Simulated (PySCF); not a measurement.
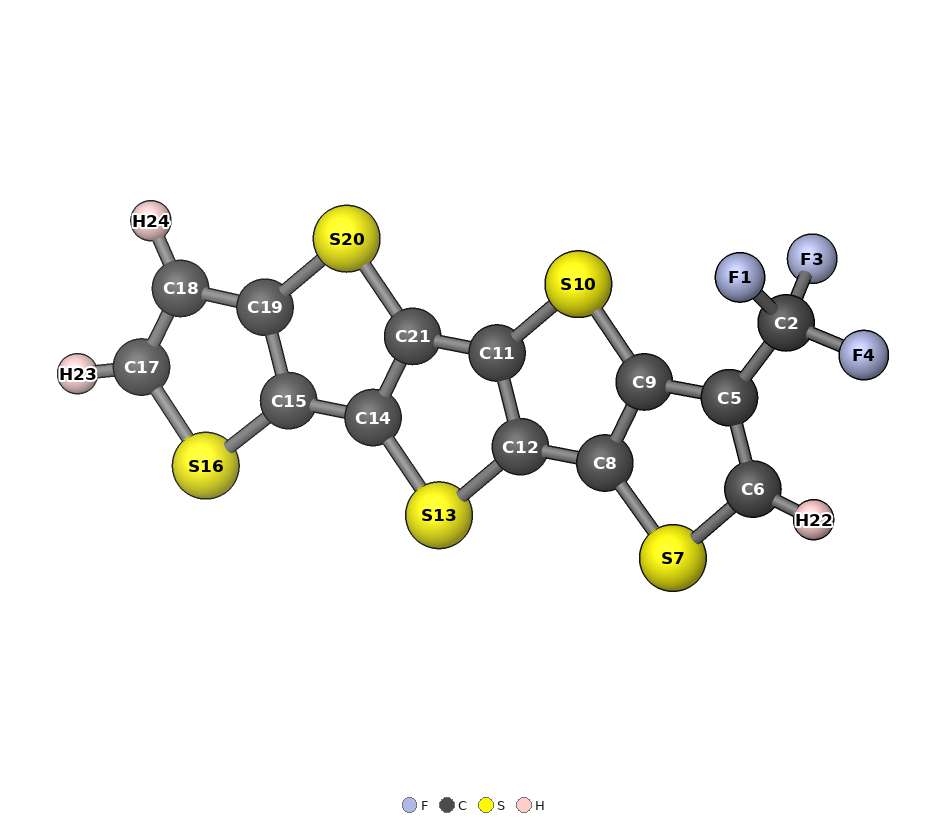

The geometry was computed by an optimisation with GFN2-xTB. No frequency run is at hand to confirm it as a minimum. Properties computed with delta-SCF UKS SCAN, pcX-2 on the ionised atom, pcseg-1 elsewhere, spin-free X2C (atomic blocks) (PySCF 2.14.0).

Give the core-electron binding energies (to vacuum; p and d levels without spin–orbit splitting) of S7 1s, S7 2p, S10 1s, S10 2p, C14 1s.

```
atom  level  binding energy (eV)
  S7     1s               2478.1
  S7     2p                170.5
 S10     1s               2478.0
 S10     2p                170.5
 C14     1s                290.8
```

The PySCF run behind this (24 atoms in its input) needed 6.5 min of wall time on one thread of Arm Neoverse N1, with a peak memory of 0.7 GiB. The host was shared with other jobs, which can slow a run.
